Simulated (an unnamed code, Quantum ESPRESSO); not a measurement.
## Mode couplings of AlAu in the L11 ordering in a second program

What λ does ph.x give for AlAu in the L11 ordering, and how does it hang on the broadening? The first relaxation steps of the session are not shown, so no cell shown is the starting entry, unless a step says so.

Method: DFT PBE, scalar-relativistic, plane waves, PAW, in the first sound run; inputs show where later runs differ, in the unnamed code and Quantum ESPRESSO 7.5.

The structure was built from a prototype and need not be the compound's stable phase.

## Step 1: The cell after earlier relaxation steps

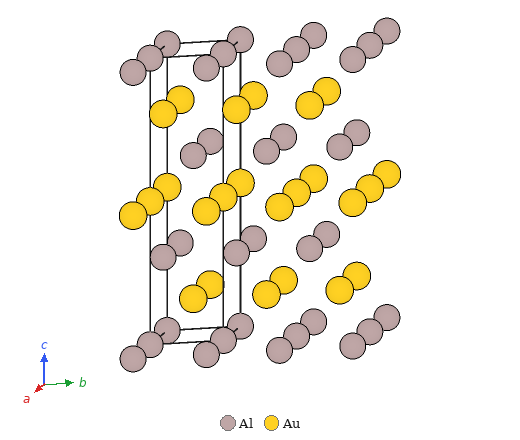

The starting structure, seen slightly off an axis (aluminium light grey, gold yellow). 2×3×1 cells are drawn. This picture shows the conventional cell, with its axes. Some periodic images of atoms are drawn too.

## Step 2: Tight relaxation

Residual forces and stress shift phonon frequencies, so the cell is relaxed again, with tight thresholds and the mesh and smearing of this input. Earlier relaxation steps are not shown.

The input, input.yaml:

```yaml
crystal:
  lattice:
    - [3.8085384498, 1.5726681666, 1.5726681666]
    - [1.5726681666, 3.8085384498, 1.5726681666]
    - [1.5726681666, 1.5726681666, 3.8085384498]
  atoms:
    - { symbol: Al, position: [0.0, 0.0, 0.0] }
    - { symbol: Au, position: [0.5, 0.5, 0.5] }
kpoints:
  mp_grid: { grid: [12, 12, 12] }
hamiltonian:
  xc: pbe
scf:
  occupations: { method: methfessel_paxton, width: 0.2 }
output:
  forces: true
  stress: true
  eigenvalues: true
relax:
  adjacent_minimum: "off"
  f_tol: 0.001
  max_steps: 60
  cell: { stress_tol: 0.01 }
```

Run with:

```
$ dft run input.yaml --threads 4 --pin off --max-ram 8192MiB --backend cpu --events-out ev --progress --plain --runs-dir out
```

Numbers of over 12 decimals in the logs are rounded to 6 here.

The log of the run:

```text
[the first part of the log is left out]
  E_hartree    = 1126.311303
  E_xc         = -268.535746
  E_vxc        = -305.293251  (∫ρ·V_xc dr)
  E_paw        = -10172.743780  (= ΣΔE_a)
  E_vpaw       = -363.811750  (= ΣTr[D̂ρ^β])
  E_aug_tail   = 0.001418  (compensation charges beyond the density's cutoff)
  E_ewald      = -2470.822915
  E_smearing   = 0.000903  (= −TS)
  E_closure    = -0.000000  (closes the sum)
  Σ components = -13687.421373   (vs F -13687.421373, Δ=0.00e0)
--- Forces (eV/Å), atoms counted from 1 ---
  atom   1  Al     0.00000000    -0.00000000    -0.00000000
  atom   2  Au     0.00000000     0.00000000    -0.00000000
  max |Σ_I F_I| component: 1.26e-28 eV/Å
--- Stress (GPa, compression-positive) ---
       -0.000107      -0.000003      -0.000003
       -0.000003      -0.000107      -0.000003
       -0.000003      -0.000003      -0.000107
  P = ⅓ Tr σ = -0.0001 GPa (-0.001 kbar)
--- Band table (eV; the first three rows and the last of 189) ---
  k-point 0: bands = ["-92.2500", "-43.7757", "-43.5935", "-43.5935", "3.4786", "7.7627", "9.0331", "9.0331", "9.6049", "9.6049", "12.9423", "16.9121", "22.4028", "22.4028", "25.6625"]
  k-point 1: bands = ["-92.2499", "-43.7753", "-43.5972", "-43.5945", "3.6382", "7.8496", "8.9586", "9.1209", "9.4237", "9.5770", "13.1957", "17.0361", "21.3521", "22.1906", "24.4832"]
  k-point 2: bands = ["-92.2496", "-43.7743", "-43.6071", "-43.5971", "4.1068", "8.0533", "8.7817", "9.0684", "9.3365", "9.5365", "13.7361", "17.4500", "19.3194", "21.7856", "23.3156"]
  k-point 188: bands = ["-92.2500", "-43.7765", "-43.5936", "-43.5936", "5.8813", "6.0922", "8.9695", "8.9967", "8.9967", "9.7185", "9.7185", "22.4270", "23.3645", "23.3645", "23.9882"]
--- Relaxed structure (3 steps of the walk, 3 accepted, 1 SCFs on fresh bases) ---
  F+E_penalty+E_count = -13687.42137316 eV   max|allowed force component| = 7.152e-29 eV/Å   (the final SCF, on the basis selected at the relaxed cell)
  cell:  # Å, volume = 34.7736 Å³
    - [3.808847, 1.572705, 1.572705]
    - [1.572705, 3.808847, 1.572705]
    - [1.572705, 1.572705, 3.808847]
  atoms:
    - { symbol: Al, position: [0, 0, 0] }
    - { symbol: Au, position: [0.500000, 0.500000, 0.5] }
```

The job ended after 4.5 s (4 threads of Arm Neoverse V2, shared host; peak memory 0.41 GiB).

Little changed from the start: no atom moved by 0.005 Å and no cell edge by 0.1 %.

Numbers from this step:

```yaml
pressure: -1.07e-4 GPa
volume_per_atom: 17.39 Å³
metallic_on_mesh: yes
gap_on_the_k_mesh: 0 eV
```

The largest force is now zero by symmetry and the largest stress component 1.1e-4 GPa.

## Step 3: Ground state with pw.x

ph.x needs a tightly converged ground state on the same k mesh; the cell is that of the step before.

This step: DFT PBE, scalar-relativistic, plane waves, GBRV ultrasoft pseudopotentials (Quantum ESPRESSO 7.5).

The input, pw.in:

```
&control
   calculation = 'scf'
   prefix = 'x'
   outdir = './tmp'
   pseudo_dir = './pseudo'
   tprnfor = .true.
   tstress = .true.
/
&system
   ibrav = 0
   nat = 2
   ntyp = 2
   ecutwfc = 45.0
   ecutrho = 360.0
   occupations = 'smearing'
   smearing = 'mp'
   degauss = 0.01469973
   nbnd = 16
/
&electrons
   conv_thr = 1.0d-11
   mixing_beta = 0.5
/
ATOMIC_SPECIES
 Al     26.9815  Al.upf
 Au    196.9666  Au.upf
CELL_PARAMETERS angstrom
     3.808846962    1.572705407    1.572705407
     1.572705407    3.808846962    1.572705407
     1.572705407    1.572705407    3.808846962
ATOMIC_POSITIONS crystal
 Al     0.000000000   0.000000000   0.000000000
 Au     0.500000000   0.500000000   0.500000000
K_POINTS automatic
 8 8 8 0 0 0
```

Run with:

```
$ OMP_NUM_THREADS=1 mpirun -n 4 pw.x -nk 4 -in pw.in > pw.x.log
```

The log of the run:

```text
Program PWSCF v.7.5

     This program is part of the open-source Quantum ESPRESSO suite
     for quantum simulation of materials; please cite
         "P. Giannozzi et al., J. Phys.:Condens. Matter 21 395502 (2009);
         "P. Giannozzi et al., J. Phys.:Condens. Matter 29 465901 (2017);
         "P. Giannozzi et al., J. Chem. Phys. 152 154105 (2020);
     in publications or presentations arising from this work. More details at

     Message from routine setup:
     using ibrav=0 with symmetry is DISCOURAGED, use correct ibrav instead

     G-vector sticks info
     --------------------
     sticks:   dense  smooth     PW     G-vecs:    dense   smooth      PW
     Sum        1329     661    229                27009     9537    1891

     Using Slab Decomposition

     bravais-lattice index     =            0
     lattice parameter (alat)  =       8.3350  a.u.
     unit-cell volume          =     234.6637 (a.u.)^3
     number of atoms/cell      =            2
     number of atomic types    =            2
     number of electrons       =        14.00
     number of Kohn-Sham states=           16
     kinetic-energy cutoff     =      45.0000  Ry
     charge density cutoff     =     360.0000  Ry
     scf convergence threshold =      1.0E-11
     mixing beta               =       0.5000
     number of iterations used =            8  plain     mixing
     Exchange-correlation= SLA  PW   PBE  PBE
                           (   1   4   3   4   0   0   0)

     celldm(1)=   8.334982  celldm(2)=   0.000000  celldm(3)=   0.000000
     celldm(4)=   0.000000  celldm(5)=   0.000000  celldm(6)=   0.000000

     crystal axes: (cart. coord. in units of alat)
               a(1) = (   0.863550   0.356567   0.356567 )
               a(2) = (   0.356567   0.863550   0.356567 )
               a(3) = (   0.356567   0.356567   0.863550 )

     reciprocal axes: (cart. coord. in units 2 pi/alat)
               b(1) = (  1.526382 -0.446070 -0.446070 )
               b(2) = ( -0.446070  1.526382 -0.446070 )
               b(3) = ( -0.446070 -0.446070  1.526382 )

     PseudoPot. # 1 for Al read from file:
     ./pseudo/Al.upf
     Pseudo is Ultrasoft + core correction, Zval =  3.0
     Using radial grid of  893 points,  3 beta functions with:
                l(1) =   0
                l(2) =   1
                l(3) =   2
     Q(r) pseudized with  8 coefficients,  rinner =    0.900   0.900   0.900
                                                       0.900   0.900

     PseudoPot. # 2 for Au read from file:
     ./pseudo/Au.upf
     Pseudo is Ultrasoft + core correction, Zval = 11.0
     Using radial grid of  985 points,  7 beta functions with:
                l(1) =   0
                l(2) =   0
                l(3) =   1
                l(4) =   1
                l(5) =   2
                l(6) =   2
                l(7) =   3
     Q(r) pseudized with  6 coefficients,  rinner =    1.900   1.900   1.900
                                                       1.900   1.900   1.900
                                                       1.900

     atomic species   valence    mass     pseudopotential
     Al                3.00    26.98150     Al( 1.00)
     Au               11.00   196.96660     Au( 1.00)

     12 Sym. Ops., with inversion, found

   Cartesian axes

     site n.     atom                  positions (alat units)
         1        Al     tau(   1) = (   0.0000000   0.0000000   0.0000000  )
         2        Au     tau(   2) = (   0.7883426   0.7883426   0.7883426  )

     number of k points=    65  Methfessel-Paxton smearing, width (Ry)=  0.0147
                       cart. coord. in units 2pi/alat
        k(    1) = (   0.0000000   0.0000000   0.0000000), wk =   0.0039062
        k(    2) = (  -0.0557588  -0.0557588   0.1907978), wk =   0.0234375
        k(    3) = (  -0.1115175  -0.1115175   0.3815955), wk =   0.0234375
        k(    4) = (  -0.1672763  -0.1672763   0.5723933), wk =   0.0234375
        k(    5) = (   0.2230350   0.2230350  -0.7631911), wk =   0.0117188
        k(    6) = (  -0.1115175   0.1350390   0.1350390), wk =   0.0234375
        k(    7) = (  -0.1672763   0.0792803   0.3258368), wk =   0.0468750
        k(    8) = (  -0.2230350   0.0235215   0.5166346), wk =   0.0468750
        k(    9) = (   0.1672763   0.4138328  -0.8189498), wk =   0.0468750
        k(   10) = (   0.1115175   0.3580741  -0.6281521), wk =   0.0468750
        k(   11) = (   0.0557588   0.3023153  -0.4373543), wk =   0.0468750
        k(   12) = (   0.0000000   0.2465565  -0.2465565), wk =   0.0234375
        k(   13) = (  -0.2230350   0.2700780   0.2700780), wk =   0.0234375
        k(   14) = (  -0.2787938   0.2143193   0.4608758), wk =   0.0468750
        k(   15) = (   0.1115175   0.6046306  -0.8747086), wk =   0.0468750
        k(   16) = (   0.0557588   0.5488718  -0.6839108), wk =   0.0468750
[...]
k(   58) = (   0.7161481  -0.7631911  -0.2700780), wk =   0.0234375
        k(   59) = (   0.7161481  -0.5166346  -0.5166346), wk =   0.0234375
        k(   60) = (   0.2378408   0.2378408   0.2378408), wk =   0.0078125
        k(   61) = (   0.6281521   0.6281521  -1.0977436), wk =   0.0234375
        k(   62) = (   0.5723933   0.5723933  -0.9069459), wk =   0.0234375
        k(   63) = (   1.0184634  -0.7074323  -0.7074323), wk =   0.0234375
        k(   64) = (   0.9627046  -0.7631911  -0.5166346), wk =   0.0234375
        k(   65) = (  -0.3171210  -0.3171210  -0.3171210), wk =   0.0039062

     Dense  grid:    27009 G-vectors     FFT dimensions: (  54,  54,  54)

     Smooth grid:     9537 G-vectors     FFT dimensions: (  36,  36,  36)

     Initial potential from superposition of free atoms

     starting charge      13.9974, renormalised to      14.0000
     Starting wfcs are   13 randomized atomic wfcs +    3 random wfcs

     Self-consistent Calculation

     iteration #  1     ecut=    45.00 Ry     beta= 0.50
     Davidson diagonalization with overlap
     ethr =  1.00E-02,  avg # of iterations =  5.8

     total energy              =    -121.63493684 Ry
     estimated scf accuracy    <       0.25205729 Ry

     iteration #  2     ecut=    45.00 Ry     beta= 0.50
     Davidson diagonalization with overlap
     ethr =  1.80E-03,  avg # of iterations =  2.0

     total energy              =    -121.71702370 Ry
     estimated scf accuracy    <       0.13330870 Ry

     iteration #  3     ecut=    45.00 Ry     beta= 0.50
     Davidson diagonalization with overlap
     ethr =  9.52E-04,  avg # of iterations =  1.0

[...]
19.8720  19.8720  23.2071  23.4182  23.4182  24.9313  25.2531  27.1678

          k =-0.0558-0.0558 0.1908 (  1198 PWs)   bands (ev):

     1.3482   5.4502   6.3761   6.7231   6.7411   7.0395  10.9666  14.7051
    17.8656  19.4728  21.4306  23.1649  24.4044  24.8299  24.9517  26.3706

          k =-0.1115-0.1115 0.3816 (  1198 PWs)   bands (ev):

     2.3606   5.5660   6.1763   6.4056   6.8267   7.3017  11.7042  14.8108
    15.7409  18.9285  19.8403  20.2327  22.3061  24.8021  26.7196  27.1727

          k =-0.1673-0.1673 0.5724 (  1199 PWs)   bands (ev):

     3.7666   5.2012   5.9841   6.6779   6.8777   7.9019  11.0502  13.4307
    17.2525  17.7313  18.7030  18.9035  20.3558  23.3249  26.5692  29.4364

          k = 0.2230 0.2230-0.7632 (  1194 PWs)   bands (ev):

     4.5629   5.0413   6.1960   6.6147   6.9013   8.1856   9.9943  13.7192
    16.0949  18.1405  18.8190  19.4288  19.8376  21.2209  26.5419  30.8686

          k =-0.1115 0.1350 0.1350 (  1203 PWs)   bands (ev):

     1.4029   5.4401   6.3642   6.7237   6.7266   7.0700  10.5651  15.1581
    18.3105  19.0080  21.3528  22.4088  24.1484  25.2863  26.3178  26.4691

          k =-0.1673 0.0793 0.3258 (  1201 PWs)   bands (ev):

     2.1368   5.6891   6.0596   6.4181   6.8714   7.1950  10.8773  16.0158
    16.2808  17.5186  20.4161  22.3441  22.6591  24.0103  27.3573  28.3536

          k =-0.2230 0.0235 0.5166 (  1191 PWs)   bands (ev):

     3.4027   5.4565   6.1942   6.2938   6.6647   7.8630  11.3061  13.2241
    16.6253  17.6698  18.9864  19.7658  22.2068  24.9543  26.1254  28.1207

          k = 0.1673 0.4138-0.8189 (  1193 PWs)   bands (ev):

[...]
k = 0.1115 0.3581-0.6282 (  1196 PWs)   bands (ev):

[...]
k = 0.0558 0.3023-0.4374 (  1192 PWs)   bands (ev):

[...]
k = 0.0000 0.2466-0.2466 (  1201 PWs)   bands (ev):

[...]
k =-0.2230 0.2701 0.2701 (  1199 PWs)   bands (ev):

[...]
k =-0.2788 0.2143 0.4609 (  1199 PWs)   bands (ev):

[...]
k = 0.1115 0.6046-0.8747 (  1192 PWs)   bands (ev):

[...]
k = 0.0558 0.5489-0.6839 (  1193 PWs)   bands (ev):

[...]
k = 0.0000 0.4931-0.4931 (  1200 PWs)   bands (ev):

[...]
k =-0.3346 0.4051 0.4051 (  1190 PWs)   bands (ev):

[...]
k = 0.0558 0.7954-0.9305 (  1191 PWs)   bands (ev):

[...]
k = 0.0000 0.7397-0.7397 (  1188 PWs)   bands (ev):

[...]
k = 0.4461-0.5402-0.5402 (  1190 PWs)   bands (ev):

[...]
k = 0.0793 0.0793 0.0793 (  1183 PWs)   bands (ev):

[...]
k = 0.0235 0.0235 0.2701 (  1203 PWs)   bands (ev):

[...]
k =-0.0322-0.0322 0.4609 (  1197 PWs)   bands (ev):

[...]
k = 0.3581 0.3581-0.8747 (  1193 PWs)   bands (ev):

[...]
k = 0.3023 0.3023-0.6839 (  1204 PWs)   bands (ev):

[...]
k = 0.2466 0.2466-0.4931 (  1194 PWs)   bands (ev):

[...]
k = 0.1908 0.1908-0.3023 (  1191 PWs)   bands (ev):

[...]
k =-0.0322 0.2143 0.2143 (  1203 PWs)   bands (ev):

[...]
k =-0.0880 0.1586 0.4051 (  1201 PWs)   bands (ev):

[...]
k = 0.3023 0.5489-0.9305 (  1197 PWs)   bands (ev):

[...]
k = 0.2466 0.4931-0.7397 (  1201 PWs)   bands (ev):

[...]
k =-0.1438 0.3494 0.3494 (  1201 PWs)   bands (ev):

[...]
k = 0.6369-0.5959-0.5959 (  1196 PWs)   bands (ev):

[...]
k = 0.5811-0.6517-0.4051 (  1188 PWs)   bands (ev):

[...]
k = 0.5254-0.7074-0.2143 (  1187 PWs)   bands (ev):

[...]
k = 0.4696-0.7632-0.0235 (  1188 PWs)   bands (ev):

[...]
k = 0.5254-0.4609-0.4609 (  1191 PWs)   bands (ev):

[...]
k = 0.4696-0.5166-0.2701 (  1189 PWs)   bands (ev):

[...]
k = 0.4138-0.3258-0.3258 (  1196 PWs)   bands (ev):

[...]
k = 0.1586 0.1586 0.1586 (  1207 PWs)   bands (ev):

[...]
k = 0.1028 0.1028 0.3494 (  1201 PWs)   bands (ev):

[...]
k = 0.4931 0.4931-0.9862 (  1201 PWs)   bands (ev):

[...]
k = 0.4374 0.4374-0.7954 (  1198 PWs)   bands (ev):

[...]
k = 0.3816 0.3816-0.6046 (  1199 PWs)   bands (ev):

[...]
k = 0.0470 0.2936 0.2936 (  1211 PWs)   bands (ev):

[...]
k = 0.4374 0.6839-1.0420 (  1202 PWs)   bands (ev):

[...]
k = 0.3816 0.6282-0.8512 (  1203 PWs)   bands (ev):

[...]
k = 0.3258 0.5724-0.6604 (  1189 PWs)   bands (ev):

[...]
k = 0.8277-0.6517-0.6517 (  1207 PWs)   bands (ev):

[...]
k = 0.7719-0.7074-0.4609 (  1206 PWs)   bands (ev):

[...]
k = 0.7161-0.7632-0.2701 (  1200 PWs)   bands (ev):

[...]
k = 0.7161-0.5166-0.5166 (  1205 PWs)   bands (ev):

[...]
k = 0.2378 0.2378 0.2378 (  1210 PWs)   bands (ev):

[...]
k = 0.6282 0.6282-1.0977 (  1210 PWs)   bands (ev):

[...]
k = 0.5724 0.5724-0.9069 (  1213 PWs)   bands (ev):

     3.9702   4.7426   6.3441   6.5205   6.8983   7.3305   7.7245  14.2836
    17.8532  19.7402  20.8260  23.2831  24.1513  24.9219  26.2266  26.5117

          k = 1.0185-0.7074-0.7074 (  1203 PWs)   bands (ev):

     3.4074   4.1018   6.3602   6.5298   6.6795   7.1746   7.2760  17.9524
    19.0354  20.2437  21.8685  23.2463  23.6806  24.8187  25.4567  25.9059

          k = 0.9627-0.7632-0.5166 (  1210 PWs)   bands (ev):

     3.9246   4.5185   6.1791   6.5292   6.9122   7.2521   7.5091  16.0481
    16.4363  21.3560  21.5831  23.0929  23.6258  24.9775  25.2745  26.5979

          k =-0.3171-0.3171-0.3171 (  1210 PWs)   bands (ev):

     3.4019   3.5962   6.4581   6.4949   6.4949   7.2038   7.2038  20.0053
    20.9414  20.9414  21.4259  21.4259  24.0474  24.4714  25.2360  25.2361

     the Fermi energy is    11.4389 ev

!    total energy              =    -121.73900135 Ry
     estimated scf accuracy    <          1.9E-12 Ry
     smearing contrib. (-TS)   =       0.00005541 Ry
     internal energy E=F+TS    =    -121.73905676 Ry

     The total energy is F=E-TS. E is the sum of the following terms:
     one-electron contribution =      -3.14945929 Ry
     hartree contribution      =      15.29118386 Ry
     xc contribution           =     -66.49052280 Ry
     ewald contribution        =     -67.39025852 Ry

     convergence has been achieved in  11 iterations

     Forces acting on atoms (cartesian axes, Ry/au):

     atom    1 type  1   force =    -0.00000000   -0.00000000    0.00000000
     atom    2 type  2   force =     0.00000000    0.00000000   -0.00000000

     Total force =     0.000000     Total SCF correction =     0.000000

     Computing stress (Cartesian axis) and pressure

          total   stress  (Ry/bohr**3)                   (kbar)     P=       -3.45
  -0.00002345   0.00005073   0.00005073           -3.45        7.46        7.46
   0.00005073  -0.00002345   0.00005073            7.46       -3.45        7.46
   0.00005073   0.00005073  -0.00002345            7.46        7.46       -3.45

     Writing all to output data dir ./tmp/x.save/ :
     XML data file, charge density, pseudopotentials, collected wavefunctions

   JOB DONE.
```

This step gave:

```
pressure : -0.3450 GPa
```

With these potentials, mesh and smearing the cell is at -0.35 GPa.

[end of part 1 of 6]

[Logs are printed without paths, hosts, clocks, repeated set-up lines and the standing remarks that a program may print on its own settings, such as how far it seeks lower states.]

[Hosts, paths, dates, database ids (printed as entryN), source tags and the programs' standing remarks are cut or masked in the printed files.]
